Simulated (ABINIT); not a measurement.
## Run report: Al2Cl, geometry relaxation (part 1 of 3)

System: Al2Cl (Fm-3m, 3 atoms in the cell).
Method: Kohn-Sham DFT of a periodic cell, LDA, JTH PAW LDA v2.0 (ABINIT 10.8.3).

The structure was made by swapping elements on the sites of another compound; it need not be a known phase. The run did not end well.

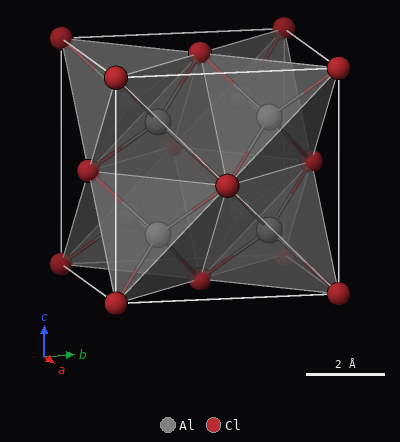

Fig. 1: The structure as given in the input (polyhedral view of the cell 4 times as large as that of the calculation, set on its symmetry axes, seen slightly off an axis; polyhedra are completed across the faces of the cell). An atom can appear more than once, as a periodic image.

**Input**
```
pp_dirpath "./"
pseudos "Al.LDA_PW-JTH.xml, Cl.LDA_PW-JTH.xml"

acell 4.1897788832 4.1897788832 4.1897788832 Angstrom
rprim
     0.0000000000     0.7071067812     0.7071067812
     0.7071067812     0.0000000000     0.7071067812
     0.7071067812     0.7071067812     0.0000000000
ntypat 2
znucl 13 17
natom 3
typat 1 1 2
chkprim 0
chksymtnons 0
tolsym 1.0e-6
xred
            1/4            1/4            1/4
            3/4            3/4            3/4
            0.0            0.0            0.0

ecut 25.0
pawecutdg 47.0
ecutsm 0.5

kptopt 1
ngkpt 6 6 6
nshiftk 1
shiftk 0.0 0.0 0.0

ixc 7

nband 11
occopt 3
tsmear 0.05 eV

nstep 80
tolvrs 1.0e-10

iomode 3
prteig 0
prtebands 0
prtwf 0
prtden 0

ionmov 2
optcell 2
ntime 50
tolmxf 2.0e-5
dilatmx 1.08
```

Run as:
```bash
abinit run.abi > log 2>&1
```

**The program's output**
```
.Version 10.8.3 of ABINIT
 Symmetries : space group Fm -3 m (#225); Bravais cF (face-center cubic)
================================================================================
 Values of the parameters that define the memory need of the present run
     intxc =       0    ionmov =       2      iscf =      17    lmnmax =       8
     lnmax =       4     mgfft =      40  mpssoang =       2    mqgrid =    3001
     natom =       3  nloc_mem =       2    nspden =       1   nspinor =       1
    nsppol =       1      nsym =      48    n1xccc =       1    ntypat =       2
    occopt =       3   xclevel =       1
       mpw =        2659          nfft =       64000          nkpt =          16
 PAW method is used; the additional fine FFT grid is defined by:
   mgfftf=        54    nfftf =    157464
================================================================================
================================================================================

--------------------------------------------------------------------------------
------------- Echo of variables that govern the present computation ------------
--------------------------------------------------------------------------------
 -outvars: echo values of preprocessed input variables --------
            acell      7.9175346174E+00  7.9175346174E+00  7.9175346174E+00 Bohr
              amu      2.69815390E+01  3.54527000E+01
          chkprim           0
      chksymtnons           0
          dilatmx      1.08000000E+00
             ecut      2.50000000E+01 Hartree
           ecutsm      5.00000000E-01 Hartree
           ionmov           2
              ixc           7
         kptrlatt        6    0    0      0    6    0      0    0    6
          kptrlen      4.75052077E+01
            natom           3
            nband          11
            ngfft          40      40      40
          ngfftdg          54      54      54
             nkpt          16
            nstep          80
             nsym          48
            ntime          50
           ntypat           2
           occopt           3
          optcell           2
        pawecutdg      4.70000000E+01 Hartree
           prtden           0
        prtebands           0
           prteig           0
            prtwf           0
            rprim      0.0000000000E+00  7.0710678120E-01  7.0710678120E-01
                       7.0710678120E-01  0.0000000000E+00  7.0710678120E-01
                       7.0710678120E-01  7.0710678120E-01  0.0000000000E+00
          spgroup         225
           tolmxf      2.00000000E-05
           tolsym      1.00000000E-06
           tolvrs      1.00000000E-10
           tsmear      1.83746611E-03 Hartree
            typat      1  1  2
           useylm           1
           xangst      1.4813105300E+00  1.4813105300E+00  1.4813105300E+00
                       4.4439315901E+00  4.4439315901E+00  4.4439315901E+00
                       0.0000000000E+00  0.0000000000E+00  0.0000000000E+00
            xcart      2.7992712092E+00  2.7992712092E+00  2.7992712092E+00
                       8.3978136275E+00  8.3978136275E+00  8.3978136275E+00
                       0.0000000000E+00  0.0000000000E+00  0.0000000000E+00
             xred      2.5000000000E-01  2.5000000000E-01  2.5000000000E-01
                       7.5000000000E-01  7.5000000000E-01  7.5000000000E-01
                       0.0000000000E+00  0.0000000000E+00  0.0000000000E+00
            znucl       13.00000   17.00000

================================================================================

 chkinp: Checking input parameters for consistency.

================================================================================
== DATASET  1 ==================================================================

--- !DatasetInfo
iteration_state: {dtset: 1, }
dimensions: {natom: 3, nkpt: 16, mband: 11, nsppol: 1, nspinor: 1, nspden: 1, mpw: 2659, }
cutoff_energies: {ecut:  25.0, pawecutdg:  47.0, }
electrons: {nelect:   1.30000000E+01, charge:   0.00000000E+00, occopt:   3.00000000E+00, tsmear:   1.83746611E-03, }
meta: {optdriver: 0, ionmov: 2, optcell: 2, iscf: 17, paral_kgb: 0, }
...

 Exchange-correlation functional for the present dataset will be:
  LDA: Perdew-Wang 92 LSD fit to Ceperley-Alder data - ixc=7
  J.P.Perdew and Y.Wang, PRB 45, 13244 (1992)

 Real(R)+Recip(G) space primitive vectors, cartesian coordinates (Bohr,Bohr^-1):
 R(1)=  0.0000000  5.5985424  5.5985424  G(1)= -0.0893090  0.0893090  0.0893090
 R(2)=  5.5985424  0.0000000  5.5985424  G(2)=  0.0893090 -0.0893090  0.0893090
 R(3)=  5.5985424  5.5985424  0.0000000  G(3)=  0.0893090  0.0893090 -0.0893090
 Unit cell volume ucvol=  3.5095781E+02 bohr^3
 Angles (23,13,12)=  6.00000000E+01  6.00000000E+01  6.00000000E+01 degrees

 Coarse grid specifications (used for wave-functions):

 getcut: wavevector=  0.0000  0.0000  0.0000  ngfft=  40  40  40
         ecut(hartree)=     29.160   => boxcut(ratio)=   2.07831

 Fine grid specifications (used for densities):

 getcut: wavevector=  0.0000  0.0000  0.0000  ngfft=  54  54  54
         ecut(hartree)=     54.821   => boxcut(ratio)=   2.04699

--- Pseudopotential description ------------------------------------------------
- pspini: atom type   1  psp file is ./Al.LDA_PW-JTH.xml
 Pseudopotential format is: paw10
 basis_size (lnmax)=  4 (lmn_size=  8), orbitals=   0   0   1   1
 Spheres core radius: rc_sph= 1.90363307
 Shapefunction is SIN type: shapef(r)=[sin(pi*r/rshp)/(pi*r/rshp)]**2
 Radius for shape functions =  1.60786206
 Compensation charge density is not taken into account in XC energy/potential

- pspini: atom type   2  psp file is ./Cl.LDA_PW-JTH.xml
 Pseudopotential format is: paw10
 basis_size (lnmax)=  4 (lmn_size=  8), orbitals=   0   0   1   1
 Spheres core radius: rc_sph= 1.80364889
 Shapefunction is SIN type: shapef(r)=[sin(pi*r/rshp)/(pi*r/rshp)]**2
 Radius for shape functions =  1.25423680
 Compensation charge density is not taken into account in XC energy/potential

  -6.31914184E+01                                ecore*ucvol(ha*bohr**3)
--------------------------------------------------------------------------------

================================================================================

=== [ionmov= 2] Broyden-Fletcher-Goldfarb-Shanno method (forces)
================================================================================

--- Iteration: ( 1/50) Internal Cycle: (1/1)
--------------------------------------------------------------------------------

---SELF-CONSISTENT-FIELD CONVERGENCE--------------------------------------------

--- !BeginCycle
iteration_state: {dtset: 1, itime: 1, icycle: 1, }
solver: {iscf: 17, nstep: 80, nline: 4, wfoptalg: 10, }
tolerances: {tolvrs: 1.00E-10, }
...

     iter   Etot(hartree)      deltaE(h)  residm     nres2
 ETOT  1  -19.312738461055    -1.931E+01 2.517E-02 3.322E-01
 ETOT  2  -19.337691838121    -2.495E-02 1.245E-03 1.067E-01
 ETOT  3  -19.337476126112     2.157E-04 2.360E-04 1.493E-02
 ETOT  4  -19.337465148100     1.098E-05 1.788E-04 6.064E-03
 ETOT  5  -19.337451504544     1.364E-05 1.409E-04 1.471E-04
 ETOT  6  -19.337452054987    -5.504E-07 1.179E-04 1.020E-04
 ETOT  7  -19.337451843329     2.117E-07 8.705E-05 5.450E-06
 ETOT  8  -19.337451843975    -6.457E-10 6.812E-05 6.155E-07
 ETOT  9  -19.337451842960     1.015E-09 4.923E-05 1.515E-07
 ETOT 10  -19.337451842789     1.705E-10 4.402E-05 2.920E-09
 ETOT 11  -19.337451842792    -3.070E-12 2.645E-05 8.788E-11

 At SCF step   11       nres2   =  8.79E-11 < tolvrs=  1.00E-10 =>converged.

 Cartesian components of stress tensor (hartree/bohr^3)
  sigma(1 1)= -5.62537988E-04  sigma(3 2)=  0.00000000E+00
  sigma(2 2)= -5.62537988E-04  sigma(3 1)=  0.00000000E+00
  sigma(3 3)= -5.62537988E-04  sigma(2 1)=  0.00000000E+00

--- !ResultsGS
iteration_state: {dtset: 1, itime: 1, icycle: 1, }
comment   : Summary of ground state results
lattice_vectors:
- [  0.0000000,   5.5985424,   5.5985424, ]
- [  5.5985424,   0.0000000,   5.5985424, ]
- [  5.5985424,   5.5985424,   0.0000000, ]
lattice_lengths: [   7.91753,    7.91753,    7.91753, ]
lattice_angles: [ 60.000,  60.000,  60.000, ] # degrees, (23, 13, 12)
lattice_volume:   3.5095781E+02
convergence: {deltae: -3.070E-12, res2:  8.788E-11, residm:  2.645E-05, diffor: null, }
etotal    :  -1.93374518E+01
entropy   :   0.00000000E+00
fermie    :   3.10340613E-01
cartesian_stress_tensor: # hartree/bohr^3
- [ -5.62537988E-04,   0.00000000E+00,   0.00000000E+00, ]
- [  0.00000000E+00,  -5.62537988E-04,   0.00000000E+00, ]
- [  0.00000000E+00,   0.00000000E+00,  -5.62537988E-04, ]
pressure_GPa:   1.6550E+01
xred      :
- [  2.5000E-01,   2.5000E-01,   2.5000E-01, Al]
- [  7.5000E-01,   7.5000E-01,   7.5000E-01, Al]
- [  0.0000E+00,   0.0000E+00,   0.0000E+00, Cl]
cartesian_forces: # hartree/bohr
- [ -2.97465465E-31,  -2.97465465E-31,   2.97465465E-31, ]
- [  3.60089773E-31,   1.72216848E-31,  -3.60089773E-31, ]
- [ -6.26243084E-32,   1.25248617E-31,   6.26243084E-32, ]
force_length_stats: {min:   1.53397601E-31, max:   5.37575978E-31, mean:   4.02066292E-31, }
...

 Integrated electronic density in atomic spheres:
 ------------------------------------------------
 Atom  Sphere_radius  Integrated_density
    1        1.90363          0.77117662
    2        1.90363          0.77117662
    3        1.80365          4.40007165

---OUTPUT-----------------------------------------------------------------------

 Cartesian coordinates (xcart) [bohr]
  2.79927120916042E+00  2.79927120916042E+00  2.79927120916042E+00
  8.39781362748126E+00  8.39781362748126E+00  8.39781362748126E+00
  0.00000000000000E+00  0.00000000000000E+00  0.00000000000000E+00
 Reduced coordinates (xred)
  2.50000000000000E-01  2.50000000000000E-01  2.50000000000000E-01
  7.50000000000000E-01  7.50000000000000E-01  7.50000000000000E-01
  0.00000000000000E+00  0.00000000000000E+00  0.00000000000000E+00
 Cartesian forces (fcart) [Ha/bohr]; max,rms= 3.60090E-31 2.53416E-31 (free atoms)
 -2.97465464704425E-31 -2.97465464704425E-31  2.97465464704425E-31
  3.60089773063252E-31  1.72216847986773E-31 -3.60089773063252E-31
 -6.26243083588264E-32  1.25248616717653E-31  6.26243083588264E-32
 Gradient of E wrt nuclear positions in reduced coordinates (gred)
 -3.25293161126177E-46  2.50314549550273E-47  3.33074604426649E-30
  1.05181454029468E-30 -8.55484602817813E-47 -2.98014119750160E-30
 -1.05181454029468E-30  8.01618417165072E-48 -3.50604846764894E-31
 Scale of Primitive Cell (acell) [bohr]
  7.91753461735977E+00  7.91753461735977E+00  7.91753461735977E+00
 Real space primitive translations (rprimd) [bohr]
  0.00000000000000E+00  5.59854241832084E+00  5.59854241832084E+00
  5.59854241832084E+00  0.00000000000000E+00  5.59854241832084E+00
  5.59854241832084E+00  5.59854241832084E+00  0.00000000000000E+00
 Unitary Cell Volume (ucvol) [Bohr^3]=  3.50957812809746E+02
 Angles (23,13,12)= [degrees]
  6.00000000000000E+01  6.00000000000000E+01  6.00000000000000E+01
 Lengths [Bohr]
  7.91753461751040E+00  7.91753461751040E+00  7.91753461751040E+00
 Stress tensor in cartesian coordinates (strten) [Ha/bohr^3]
 -5.62537988238564E-04  0.00000000000000E+00  0.00000000000000E+00
  0.00000000000000E+00 -5.62537988238564E-04  0.00000000000000E+00
  0.00000000000000E+00  0.00000000000000E+00 -5.62537988238564E-04
 Total energy (etotal) [Ha]= -1.93374518427922E+01

--- Iteration: ( 2/50) Internal Cycle: (1/1)
--------------------------------------------------------------------------------

---SELF-CONSISTENT-FIELD CONVERGENCE--------------------------------------------

--- !BeginCycle
iteration_state: {dtset: 1, itime: 2, icycle: 1, }
solver: {iscf: 17, nstep: 80, nline: 4, wfoptalg: 10, }
tolerances: {tolvrs: 1.00E-10, }
...

     iter   Etot(hartree)      deltaE(h)  residm     nres2
 ETOT  1  -19.351682785098    -1.935E+01 1.361E-03 2.511E+00
 ETOT  2  -19.347788250378     3.895E-03 7.617E-05 5.723E-01
 ETOT  3  -19.346797720574     9.905E-04 2.662E-05 4.051E-02
 ETOT  4  -19.346748862755     4.886E-05 1.193E-05 2.970E-03
 ETOT  5  -19.346741866500     6.996E-06 2.226E-06 7.447E-04
 ETOT  6  -19.346740741746     1.125E-06 5.254E-06 5.712E-06
 ETOT  7  -19.346740740006     1.740E-09 1.270E-06 4.123E-07
 ETOT  8  -19.346740739405     6.014E-10 3.485E-06 4.968E-08
 ETOT  9  -19.346740739440    -3.544E-11 9.729E-07 2.919E-08
 ETOT 10  -19.346740739377     6.305E-11 2.520E-06 3.127E-09
 ETOT 11  -19.346740739376     1.098E-12 7.548E-07 4.139E-10
 ETOT 12  -19.346740739375     4.938E-13 1.881E-06 1.045E-10
 ETOT 13  -19.346740739375    -1.137E-13 5.805E-07 2.715E-11

 At SCF step   13       nres2   =  2.71E-11 < tolvrs=  1.00E-10 =>converged.

 Cartesian components of stress tensor (hartree/bohr^3)
  sigma(1 1)= -4.69881377E-04  sigma(3 2)=  0.00000000E+00
  sigma(2 2)= -4.69881377E-04  sigma(3 1)=  0.00000000E+00
  sigma(3 3)= -4.69881377E-04  sigma(2 1)=  0.00000000E+00

--- !ResultsGS
iteration_state: {dtset: 1, itime: 2, icycle: 1, }
comment   : Summary of ground state results
lattice_vectors:
- [  0.0000000,   5.6930242,   5.6930242, ]
- [  5.6930242,   0.0000000,   5.6930242, ]
- [  5.6930242,   5.6930242,   0.0000000, ]
lattice_lengths: [   8.05115,    8.05115,    8.05115, ]
lattice_angles: [ 60.000,  60.000,  60.000, ] # degrees, (23, 13, 12)
lattice_volume:   3.6902780E+02
convergence: {deltae: -1.137E-13, res2:  2.715E-11, residm:  5.805E-07, diffor: null, }
etotal    :  -1.93467407E+01
entropy   :   0.00000000E+00
fermie    :   2.87308435E-01
cartesian_stress_tensor: # hartree/bohr^3
- [ -4.69881377E-04,   0.00000000E+00,   0.00000000E+00, ]
- [  0.00000000E+00,  -4.69881377E-04,   0.00000000E+00, ]
- [  0.00000000E+00,   0.00000000E+00,  -4.69881377E-04, ]
pressure_GPa:   1.3824E+01
xred      :
- [  2.5000E-01,   2.5000E-01,   2.5000E-01, Al]
- [  7.5000E-01,   7.5000E-01,   7.5000E-01, Al]
- [  2.2372E-32,  -1.1186E-32,  -2.8061E-49, Cl]
cartesian_forces: # hartree/bohr
- [ -0.00000000E+00,  -0.00000000E+00,  -0.00000000E+00, ]
- [ -0.00000000E+00,  -0.00000000E+00,  -0.00000000E+00, ]
- [ -0.00000000E+00,  -0.00000000E+00,  -0.00000000E+00, ]
force_length_stats: {min:   0.00000000E+00, max:   0.00000000E+00, mean:   0.00000000E+00, }
...

 Integrated electronic density in atomic spheres:
 ------------------------------------------------
 Atom  Sphere_radius  Integrated_density
    1        1.90363          0.76293633
    2        1.90363          0.76293633
    3        1.80365          4.38575294

---OUTPUT-----------------------------------------------------------------------

 Cartesian coordinates (xcart) [bohr]
  2.84651210099648E+00  2.84651210099648E+00  2.84651210099648E+00
  8.53953630298944E+00  8.53953630298944E+00  8.53953630298944E+00
 -6.36811649319966E-32  1.27362329863993E-31  6.36811649319966E-32
 Reduced coordinates (xred)
  2.50000000000000E-01  2.50000000000000E-01  2.50000000000000E-01
  7.50000000000000E-01  7.50000000000000E-01  7.50000000000000E-01
  2.23716473608890E-32 -1.11858236804445E-32 -2.80609824353107E-49
 Cartesian forces (fcart) [Ha/bohr]; max,rms= 0.00000E+00 0.00000E+00 (free atoms)
 -0.00000000000000E+00 -0.00000000000000E+00 -0.00000000000000E+00
 -0.00000000000000E+00 -0.00000000000000E+00 -0.00000000000000E+00
 -0.00000000000000E+00 -0.00000000000000E+00 -0.00000000000000E+00
 Gradient of E wrt nuclear positions in reduced coordinates (gred)
  0.00000000000000E+00  0.00000000000000E+00  0.00000000000000E+00
  0.00000000000000E+00  0.00000000000000E+00  0.00000000000000E+00
  0.00000000000000E+00  0.00000000000000E+00  0.00000000000000E+00
 Scale of Primitive Cell (acell) [bohr]
  8.05115203737671E+00  8.05115203737671E+00  8.05115203737671E+00
 Real space primitive translations (rprimd) [bohr]
  0.00000000000000E+00  5.69302420199296E+00  5.69302420199296E+00
  5.69302420199296E+00  0.00000000000000E+00  5.69302420199296E+00
  5.69302420199296E+00  5.69302420199296E+00  0.00000000000000E+00
 Unitary Cell Volume (ucvol) [Bohr^3]=  3.69027801489716E+02
 Angles (23,13,12)= [degrees]
  6.00000000000000E+01  6.00000000000000E+01  6.00000000000000E+01
 Lengths [Bohr]
  8.05115203737671E+00  8.05115203737671E+00  8.05115203737671E+00
 Stress tensor in cartesian coordinates (strten) [Ha/bohr^3]
 -4.69881376881442E-04  0.00000000000000E+00  0.00000000000000E+00
  0.00000000000000E+00 -4.69881376881442E-04  0.00000000000000E+00
  0.00000000000000E+00  0.00000000000000E+00 -4.69881376881442E-04
 Total energy (etotal) [Ha]= -1.93467407393755E+01

 Difference of energy with previous step (new-old):
           Absolute (Ha)=-9.28890E-03
           Relative     =-4.80242E-04

--- Iteration: ( 3/50) Internal Cycle: (1/1)
--------------------------------------------------------------------------------

---SELF-CONSISTENT-FIELD CONVERGENCE--------------------------------------------
```

Timing: the LDA cell relaxation behind this (3 atoms in its input) lasted 64 s of wall time on one thread of Arm Neoverse V2. The host was shared, so the time is rough.
